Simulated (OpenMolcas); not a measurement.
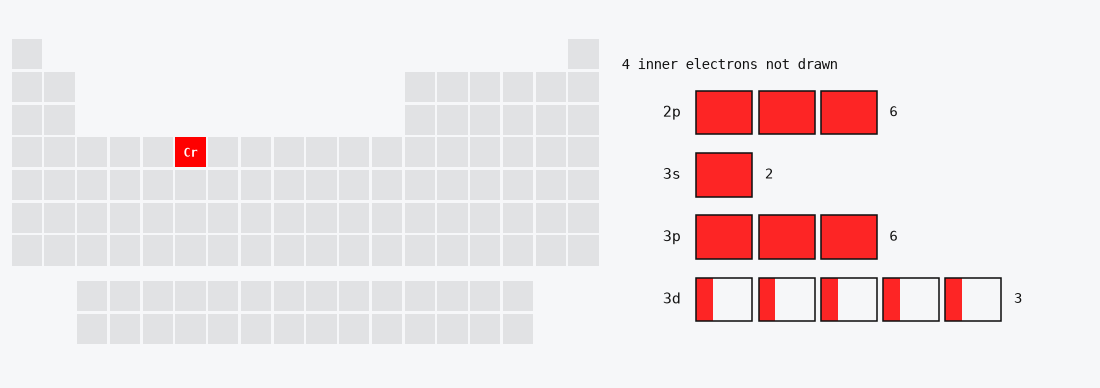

Left, the place of chromium in the periodic table; right, the outer shells of the leading configuration of the lowest level: a box for each of the 2l + 1 orbitals, shaded by the share of the shell that is filled, with the electron count at the right.

# Run report: Cr³⁺ complex, multiconfigurational calculation (part 1 of 2)

System: Cr³⁺ with 6 ligands (CN; octahedron, 2.08 Å), neutralised by 6 outer point charges of +0.5 e, whose field is part of the energies.
Method: state-averaged CASSCF, active space 3 electrons in the shell 3d, basis ANO-RCC-VTZP on the metal and ANO-RCC-VDZP on the ligands, DKH2 scalar Hamiltonian, spin-orbit coupling by RASSI with atomic mean-field integrals (OpenMolcas).

**The input**
```
&GATEWAY
Coord
13

Cr 0.0 0.0 0.0
C 2.080000 0.000000 0.000000
N 3.240000 0.000000 0.000000
C 0.000000 2.080000 0.000000
N 0.000000 3.240000 0.000000
C -2.080000 0.000000 0.000000
N -3.240000 0.000000 0.000000
C 0.000000 -2.080000 0.000000
N 0.000000 -3.240000 0.000000
C 0.000000 0.000000 2.080000
N 0.000000 0.000000 3.240000
C 0.000000 0.000000 -2.080000
N 0.000000 0.000000 -3.240000
Basis=Cr.ANO-RCC-VTZP,C.ANO-RCC-VDZP,N.ANO-RCC-VDZP
Group=XYZ
NoMove
AngMom=0.0 0.0 0.0
AMFI
RICD
XField
3 Angstrom 0
6.440000 0.000000 0.000000 0.500000
0.000000 6.440000 0.000000 0.500000
0.000000 0.000000 6.440000 0.500000
&SEWARD
&RASSCF
FileOrb=start.orb
Symmetry=1
Spin=4
nActEl=3 0 0
Inactive=24 27
Ras2=5 0
CIRoot=10 10 1
SDav=10
CIMx=300
Iter=150 100
PrWF=0.3
OrbListing=Nothing
MaxOrb=0
LevShft=1.0
>>> COPY $Project.JobIph JOB001
&RASSCF
FileOrb=start.orb
Symmetry=1
Spin=2
nActEl=3 0 0
Inactive=24 27
Ras2=5 0
CIRoot=40 40 1
SDav=40
CIMx=300
Iter=150 100
PrWF=0.3
OrbListing=Nothing
MaxOrb=0
LevShft=1.0
>>> COPY $Project.JobIph JOB002
&RASSI
NrOfJobIphs=2 10 40
1 2 3 4 5 6 7 8 9 10
1 2 3 4 5 6 7 8 9 10 11 12 13 14 15 16 17 18 19 20 21 22 23 24 25 26 27
28 29 30 31 32 33 34 35 36 37 38 39 40
IphNames
JOB001
JOB002
EJob
SpinOrbit
DIPRint=1.0
SOCoupling=1000.0
Subsets=2
Property=9
'ANGMOM' 1 'ANGMOM' 2 'ANGMOM' 3 'MLTPL  1' 1 'MLTPL  1' 2 'MLTPL  1' 3
'AMFI' 1 'AMFI' 2 'AMFI' 3
SOProperty=3
'ANGMOM' 1 'ANGMOM' 2 'ANGMOM' 3
```

The file start.orb holds starting orbitals from an earlier step. A driver script formed the levels outside the program, from RASSI's spin-orbit matrix and the active-space energies, averaged over the components of each term or state.

Hardware: 1 thread of Arm Neoverse V1, 24 GiB of memory available, shared host.

Run as:
```bash
OMP_NUM_THREADS=1 MOLCAS_MEM=2457 MOLCAS_PROJECT=a pymolcas a.inp > a.log  # once for each step of the input, in one work folder
```

**Log (extracts)**
```
--- SEWARD ---
Basis set label: CR.ANO-RCC...6S5P3D2F1G.

      Electronic valence basis set:
      ------------------
      Associated Effective Charge  24.000000 au
      Associated Actual Charge     24.000000 au
      Nuclear Model: Point charge

      Shell  nPrim  nBasis  Cartesian Spherical Contaminant
         s      21       6        X
         p      15       5        X
         d      10       3                 X
         f       6       2                 X
         g       4       1                 X
                  Relativistic Douglas-Kroll-Hess integrals:
                    - DKH order of Hamiltonian: 2
                    - DKH order of Properties : 0
                  Atomic mean-field integrals
--- RASSCF ---
Wave function specifications:
      -----------------------------

      Number of closed shell electrons         102
      Number of electrons in active shells       3
      Max number of holes in RAS1 space          0
      Max nr of electrons in RAS3 space          0
      Number of inactive orbitals               51
      Number of active orbitals                  5
      Number of secondary orbitals             171
      Spin quantum number                      1.5
      State symmetry                             1
Orbital specifications:
      -----------------------

      Symmetry species                           1   2
                                                ag  au
      Frozen orbitals                            0   0
      Inactive orbitals                         24  27
      Active orbitals                            5   0
      RAS1 orbitals                              0   0
      RAS2 orbitals                              5   0
      RAS3 orbitals                              0   0
      Secondary orbitals                        85  86
      Deleted orbitals                           0   0
      Number of basis functions                114 113
      Number of CSFs                            10
      Number of root(s) required                10
      Iter CI   SX   CI       RASSCF       Energy    max ROT     max BLB   max BLB  Level Ln srch  Step   QN
          iter iter root      energy       change     param      element    value   shift minimum  type update
 Nr of preliminary CI iterations:   1
      Total energies have been shifted. Add                -1000.00 au
        1   1   15    0  -604.13173961    0.00E+00  -1.03E-01*   3  36 1 -2.70E-01*  0.98   0.00    SX    NO
        2   1   16    0  -604.43589880   -3.04E-01* -7.84E-02   23  29 1  1.30E-01*  0.69   0.00    SX    NO
        3   1   15    0  -604.50089612   -6.50E-02*  4.38E-02   23  29 1  7.19E-02*  0.64   0.00    SX    NO
        4   1   14    0  -604.51783163   -1.69E-02* -2.26E-02   24  27 1 -3.86E-02*  0.66   0.00    SX    NO
        5   1   13    0  -604.52305380   -5.22E-03* -2.91E-02   24  27 1 -2.30E-02*  0.67   2.44    LS   YES
        6   1   13    0  -604.52581024   -2.76E-03*  4.16E-03    6  40 2 -5.75E-03*  0.67   1.12    QN   YES
        7   1   12    0  -604.52598095   -1.71E-04*  1.68E-03   13  30 1  2.21E-03*  0.67   1.38    QN   YES
        8   1   10    0  -604.52600657   -2.56E-05*  3.35E-04   13  30 1  8.94E-04*  0.67   1.13    QN   YES
        9   1   10    0  -604.52600854   -1.97E-06* -1.72E-04   13  30 1  2.80E-04*  0.67   1.40    QN   YES
       10   1    9    0  -604.52600902   -4.73E-07*  5.53E-05   19  29 2 -8.64E-05   0.67   1.17    QN   YES
       11   1    8    0  -604.52600907   -5.37E-08* -1.69E-05   13  36 1  5.53E-05   0.67   1.32    QN   YES
       12   1    7    0  -604.52600908   -1.05E-08* -7.62E-06   13  36 1  1.81E-05   0.67   1.20    QN   YES
       13   1    6    0  -604.52600908   -1.24E-09  -2.31E-06   24  33 1  3.62E-06   0.67   1.28    QN   YES
      Convergence after 13 iterations
       14   1    6    0  -604.52600908   -1.91E-10  -2.31E-06   13  36 1 -1.22E-06   0.67   1.28    QN   YES
      Natural orbitals and occupation numbers for root  1
      sym 1:   1.000000   1.000000   0.000000   1.000000   0.000000
      Natural orbitals and occupation numbers for root  2
      sym 1:   0.999814   0.999814   0.000186   0.000186   1.000000
      Natural orbitals and occupation numbers for root  3
      sym 1:   0.000308   0.000308   0.999692   0.999692   1.000000
::    RASSCF root number  1 Total energy:  -1604.67408951
::    RASSCF root number  2 Total energy:  -1604.56742268
::    RASSCF root number  3 Total energy:  -1604.56742268
::    RASSCF root number  4 Total energy:  -1604.56742268
::    RASSCF root number  5 Total energy:  -1604.52365579
::    RASSCF root number  6 Total energy:  -1604.52365579
::    RASSCF root number  7 Total energy:  -1604.52365579
::    RASSCF root number  8 Total energy:  -1604.43758863
::    RASSCF root number  9 Total energy:  -1604.43758863
::    RASSCF root number 10 Total energy:  -1604.43758863
--- RASSCF ---
Wave function specifications:
      -----------------------------

      Number of closed shell electrons         102
      Number of electrons in active shells       3
      Max number of holes in RAS1 space          0
      Max nr of electrons in RAS3 space          0
      Number of inactive orbitals               51
      Number of active orbitals                  5
      Number of secondary orbitals             171
      Spin quantum number                      0.5
      State symmetry                             1
Orbital specifications:
      -----------------------

      Symmetry species                           1   2
                                                ag  au
      Frozen orbitals                            0   0
      Inactive orbitals                         24  27
      Active orbitals                            5   0
      RAS1 orbitals                              0   0
      RAS2 orbitals                              5   0
      RAS3 orbitals                              0   0
      Secondary orbitals                        85  86
      Deleted orbitals                           0   0
      Number of basis functions                114 113
      Number of CSFs                            40
      Number of root(s) required                40
      Iter CI   SX   CI       RASSCF       Energy    max ROT     max BLB   max BLB  Level Ln srch  Step   QN
          iter iter root      energy       change     param      element    value   shift minimum  type update
 Nr of preliminary CI iterations:   1
      Total energies have been shifted. Add                -1000.00 au
        1   1   13    0  -604.42838514    0.00E+00  -1.53E-02   28  34 1 -1.22E-02*  0.64   0.00    SX    NO
        2   1   13    0  -604.43005050   -1.67E-03*  5.12E-03   12  40 2 -7.96E-03*  0.63   0.00    SX    NO
        3   1   12    0  -604.43055301   -5.03E-04*  4.06E-03   18  26 1  3.54E-03*  0.64   0.00    SX    NO
        4   1   12    0  -604.43072681   -1.74E-04*  1.86E-03   18  26 1  2.73E-03*  0.63   0.00    SX    NO
        5   1   11    0  -604.43079139   -6.46E-05*  2.73E-03   18  26 1  1.56E-03*  0.63   2.49    LS   YES
        6   1   12    0  -604.43082745   -3.61E-05* -8.56E-04   12  40 2  2.10E-03*  0.64   1.02    QN   YES
        7   1   11    0  -604.43083159   -4.15E-06* -2.42E-04   12  40 2 -4.83E-04*  0.63   0.79    QN   YES
        8   1    9    0  -604.43083227   -6.74E-07* -7.50E-05   13  36 1  1.10E-04*  0.63   1.27    QN   YES
        9   1    8    0  -604.43083239   -1.21E-07*  4.43E-05   12  40 2  5.03E-05   0.63   1.38    QN   YES
       10   1    7    0  -604.43083241   -2.15E-08* -1.21E-05   21  28 1 -1.08E-05   0.63   1.18    QN   YES
       11   1    6    0  -604.43083241   -1.97E-09  -4.79E-06   13  36 1 -7.47E-06   0.63   1.41    QN   YES
      Convergence after 11 iterations
       12   1    6    0  -604.43083241   -4.31E-10  -4.79E-06   13  36 1 -4.34E-06   0.63   1.41    QN   YES
      Natural orbitals and occupation numbers for root  1
      sym 1:   0.025587   0.004818   0.995222   1.001275   0.973098
      Natural orbitals and occupation numbers for root  2
      sym 1:   0.004818   0.025587   0.984508   0.978455   1.006632
      Natural orbitals and occupation numbers for root  3
      sym 1:   0.010827   0.008462   0.985357   1.000144   0.995210
::    RASSCF root number  1 Total energy:  -1604.58868623
::    RASSCF root number  2 Total energy:  -1604.58868623
::    RASSCF root number  3 Total energy:  -1604.58463896
::    RASSCF root number  4 Total energy:  -1604.58463896
::    RASSCF root number  5 Total energy:  -1604.58463896
::    RASSCF root number  6 Total energy:  -1604.54548231
::    RASSCF root number  7 Total energy:  -1604.54548231
::    RASSCF root number  8 Total energy:  -1604.54548231
::    RASSCF root number  9 Total energy:  -1604.49817043
::    RASSCF root number 10 Total energy:  -1604.48832066
::    RASSCF root number 11 Total energy:  -1604.48832066
::    RASSCF root number 12 Total energy:  -1604.48832066
::    RASSCF root number 13 Total energy:  -1604.48282335
::    RASSCF root number 14 Total energy:  -1604.48282335
::    RASSCF root number 15 Total energy:  -1604.48282335
::    RASSCF root number 16 Total energy:  -1604.47276291
::    RASSCF root number 17 Total energy:  -1604.47276291
::    RASSCF root number 18 Total energy:  -1604.45608762
::    RASSCF root number 19 Total energy:  -1604.45608762
::    RASSCF root number 20 Total energy:  -1604.45608762
::    RASSCF root number 21 Total energy:  -1604.42297083
::    RASSCF root number 22 Total energy:  -1604.42297083
::    RASSCF root number 23 Total energy:  -1604.42297083
::    RASSCF root number 24 Total energy:  -1604.41362755
::    RASSCF root number 25 Total energy:  -1604.38117916
::    RASSCF root number 26 Total energy:  -1604.38117916
::    RASSCF root number 27 Total energy:  -1604.38117916
::    RASSCF root number 28 Total energy:  -1604.37293414
::    RASSCF root number 29 Total energy:  -1604.37293414
::    RASSCF root number 30 Total energy:  -1604.37293414
```

(Continued in part 2.) Outcome of the run: converged.

The OpenMolcas run behind this (13 atoms in its input) took 70 s (wall time) on one thread of Arm Neoverse V1. The machine was shared with other jobs.
